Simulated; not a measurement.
```sh
dft run in.yaml --threads 4 --pin off --events-out ev --progress --plain --max-ram 9574MiB
```

```yaml
crystal:
  periodic: [false, false, false]
  atoms:
    - {symbol: C, position_ang: [0.425236, -0.415082, -0.986126]}
    - {symbol: C, position_ang: [-0.656893, 0.338291, -0.879245]}
    - {symbol: H, position_ang: [1.112886, -0.542046, -0.157025]}
    - {symbol: H, position_ang: [0.667776, -0.935524, -1.906377]}
    - {symbol: H, position_ang: [-1.345737, 0.466226, -1.707290]}
    - {symbol: H, position_ang: [-0.897961, 0.858027, 0.041739]}
    - {symbol: Cl, position_ang: [-0.164764, -0.661575, 3.415509]}
    - {symbol: Cl, position_ang: [0.974648, 0.929912, 3.105769]}
basis:
  gaussian: {orbitals: "def2-TZVPPD.json"}
hamiltonian: {xc: pbe0, dispersion: d4}
output: {orbitals: {seedname: orbitals}}
```

Geometry: a pair of rigid molecules at a changed separation.

Describe the molecule in this file.

Formula C2H4Cl2. As SMILES it reads `C=C.ClCl`. Judged by distances it falls into 2 fragments: C2H4, Cl2. It has no ring. Among its groups: alkene. Coordination: 2 C trigonal planar.

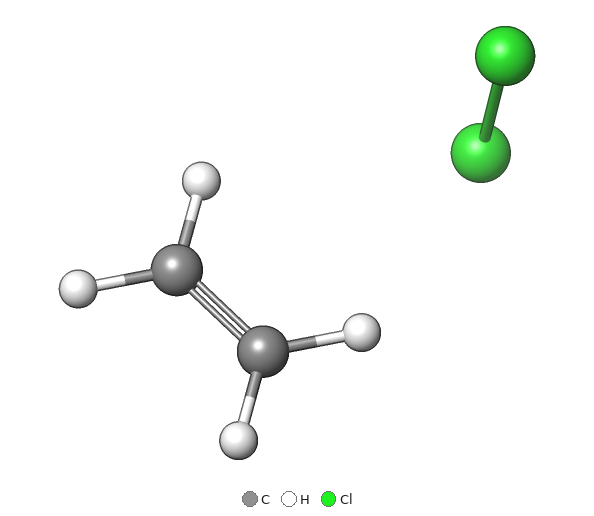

Cost: the PBE0-D4/def2-TZVPPD run behind this (8 atoms in its input) took 1.2 s (wall time) on 4 threads of AMD EPYC 9R45. The host was shared, and the program was a development build.
